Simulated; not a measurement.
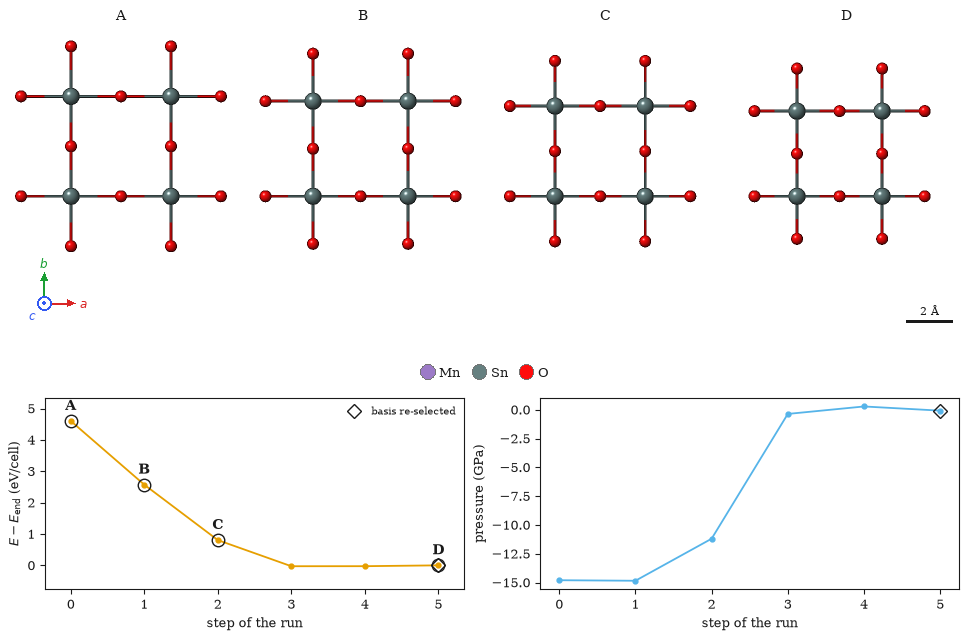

Frames of a relaxation of solid MnSnO₄ (a generated structure, set up in P4/mmm) (coarse preliminary run), marked on the history of the run. A ball-and-stick model of the cell of the calculation, seen along the c axis.

Computed with DFT PBE+D3(BJ), scalar-relativistic, plane waves, PAW.

Input file:
```yaml
crystal:
  lattice:
    - [4.43211081, 0.0, 0.0]
    - [0.0, 4.43211081, 0.0]
    - [0.0, 0.0, 7.56]
  atoms:
    - { symbol: Mn, position: [0.0, 0.0, 0.5], spin: 4.0 }
    - { symbol: Sn, position: [0.0, 0.0, 0.0] }
    - { symbol: O, position: [0.0, 0.5, 0.0] }
    - { symbol: O, position: [0.5, 0.0, 0.0] }
    - { symbol: O, position: [0.0, 0.5, 0.5] }
    - { symbol: O, position: [0.5, 0.0, 0.5] }
basis:
  ecutwfc: 420
kpoints:
  mp_grid: { grid: [4, 4, 2] }
hamiltonian:
  xc: pbe
  dispersion: d3bj
scf:
  occupations: { method: gaussian, width: 0.1 }
  lower_state_search: "off"
output:
  forces: true
  stress: true
  eigenvalues: true
  populations: true
magnetization:
  spin_polarized: true
relax:
  adjacent_minimum: "off"
  f_tol: 0.04
  max_steps: 70
  cell: { stress_tol: 0.4 }
```

Run as
```bash
dft run input.yaml --threads 1 --pin off --max-ram 2560MiB --backend cpu --events-out ev --progress --plain --runs-dir out
```

> What happens along the run?

The energy falls by 4.603 eV per cell of the calculation in 4 accepted moves (5 points after the start). All forces vanish by symmetry, so only the cell relaxes. The pressure goes from −14.80 to −0.08 GPa. The SCF was repeated once at an unchanged geometry on a basis and grid sized afresh for the cell, which shifted the energy by 26.7 meV per cell of the calculation at most. The atoms keep their places relative to the cell (all moves are under 0.005 Å). Cell: a = b 4.432 → 3.775 Å (−14.8 %), c 7.560 → 7.736 Å (+2.3 %). Volume −25.7 %. Among the contacts that change: Sn2–O3 2.216 → 1.888 Å, Mn1–O5 2.216 → 1.888 Å. The space group stays P4/mmm (No. 123). The run may lie on a higher electronic state than the lowest, so the end point isn't shown to be the ground-state structure. Cost: 4.4 min on 1 thread of Intel(R) Xeon(R) Processor @ 2.50GHz (Skylake/Cascade Lake), on a shared host, peak memory 0.64 GiB. Energy changes below include the shifts from bases selected anew. From step 0 to 1: volume −9.3 %, energy −2.031 eV per cell of the calculation. From step 1 to 2: volume −9.8 %, energy −1.767 eV per cell of the calculation. From step 2 to 5: volume −9.2 %, energy −0.805 eV per cell of the calculation.

```tsv
step	E − E(0), meV/atom	pressure, GPa	volume, Å³/atom	note
0	0.00	-14.80	24.751	
1	-338.54	-14.85	22.441	
2	-632.96	-11.20	20.235	
3	-771.79	-0.36	18.162	
4	-771.55	0.28	18.379	
5	-767.09	-0.08	18.379	same geometry, new basis
```

Limits of the set-up: the k-point mesh may be coarse for a cell with partly filled bands.
